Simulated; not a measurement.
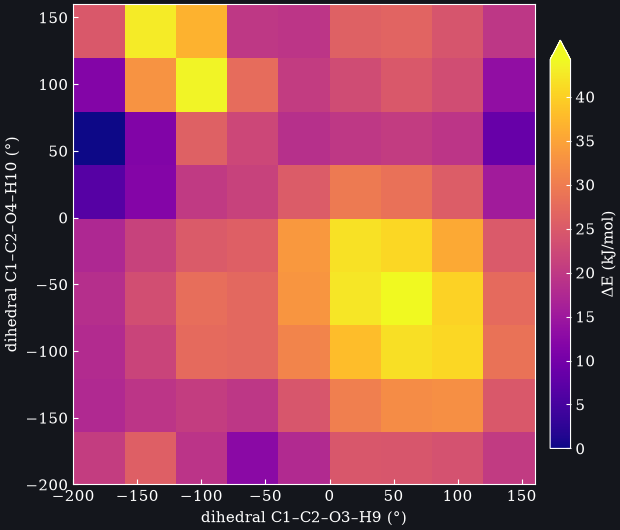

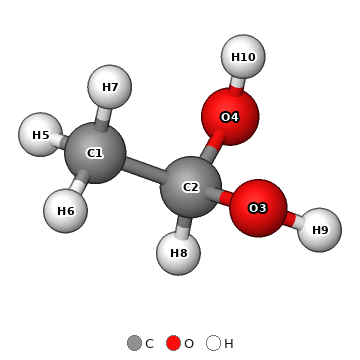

Energy landscape of C₂H₆O₂, SMILES CC(O)O. First axis: dihedral C1–C2–O3–H9. Second axis: dihedral C1–C2–O4–H10. Nothing is relaxed (all other coordinates rigid). The scan uses a 9 × 9 grid. Energies: kJ/mol, counted from the lowest grid point. These are results of an electronic-structure code, RKS r2SCAN0-D4/def2-TZVP, not measurements.

Drawn: one coloured cell a grid point, one colour for all values above the top of the scale. The second picture is the structure at the lowest point.

> Summarise what can be read from the map.

The lowest grid point is at dihedral C1–C2–O3–H9 = −180°, dihedral C1–C2–O4–H10 = 60°. Some other grid points that lie below all their computed neighbours, which need not make them true minima: dihedral C1–C2–O3–H9 = −60°, dihedral C1–C2–O4–H10 = −180° (12.6 kJ/mol higher); dihedral C1–C2–O3–H9 = −180°, dihedral C1–C2–O4–H10 = −140° (17.5 kJ/mol higher); dihedral C1–C2–O3–H9 = −20°, dihedral C1–C2–O4–H10 = 60° (18.6 kJ/mol higher). The highest grid point, dihedral C1–C2–O3–H9 = 60°, dihedral C1–C2–O4–H10 = −60°, lies 44.2 kJ/mol above the lowest.

Grid values (kJ/mol):

```csv
"dihedral C1–C2–O4–H10 ↓, dihedral C1–C2–O3–H9 →",−180,−140,−100,−60,−20,20,60,100,140
140,24.9,42.8,36.7,19.7,19.4,25.9,26.6,24.2,19.7
100,11.6,33.0,43.6,27.7,20.5,22.9,24.8,23.1,13.4
60,0.0,11.5,26.0,22.1,18.6,19.9,20.5,19.5,8.5
20,6.7,11.7,20.1,21.3,25.3,29.7,28.4,25.5,15.5
−20,17.3,21.4,25.1,25.8,33.6,41.7,40.7,35.7,25.0
−60,18.3,23.3,27.9,27.0,33.3,42.2,44.2,40.2,27.5
−100,17.9,21.6,27.4,27.0,31.0,37.9,41.6,40.7,28.6
−140,17.5,19.4,20.6,19.6,24.4,30.3,32.0,32.5,24.9
−180,20.7,25.8,19.3,12.6,17.8,24.6,24.5,23.8,20.3
```

Each point was launched as `dft run input.yaml --threads 1 --pin off --max-ram 2560MiB --backend cpu --events-out ev --progress --plain --runs-dir out`. The whole map (81 points run) took 11 min on 1 thread of Arm Neoverse V2, on a shared host.
